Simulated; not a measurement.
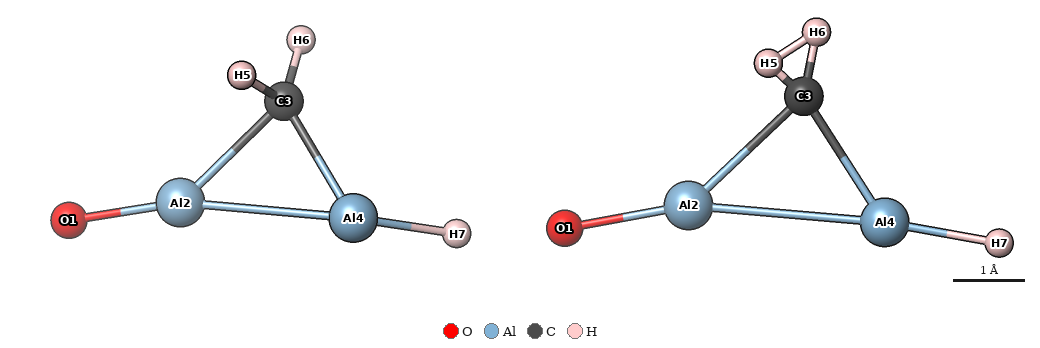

Two geometries of CH₃Al₂O (charge −1), drawn at one scale. One is the start of a relaxation, the other its converged end. Style: ball-and-stick. Shown face on.

Theory: RKS PBE-D4/def2-SVPD. Settings: force threshold 0.03 eV/Å; at most 250 steps.

Q: Which of the two is the end point?

A: The left one is the relaxed one. The largest move after the best rigid fit is that of H5, 0.78 Å. Largest moves by element: H 0.78 Å, Al 0.48 Å, O 0.42 Å, C 0.07 Å. Among the contacts that change: H5–H6 0.814 → 1.814 Å, C3–H5 0.695 → 1.123 Å, Al2–Al4 2.802 → 2.552 Å, Al2–C3 2.268 → 2.065 Å. Bond angles that change, for instance: Al4–C3–H5 163.6° → 111.2°, H5–C3–H6 58.2° → 108.5°, Al2–Al4–H7 173.1° → 137.6°. The energy falls by 259.1 kcal/mol in 10 geometry steps. The largest force component goes from 45 to 0.023 eV/Å.

Timing: a run of the calculation behind this (7 atoms in its input) took 25 s (wall time) on 2 threads of Arm Neoverse V2. Command: `dft run in.yaml --threads 2 --pin off --events-out ev --progress --plain --max-ram 4352MiB`. The host was shared, and the program was a development build.
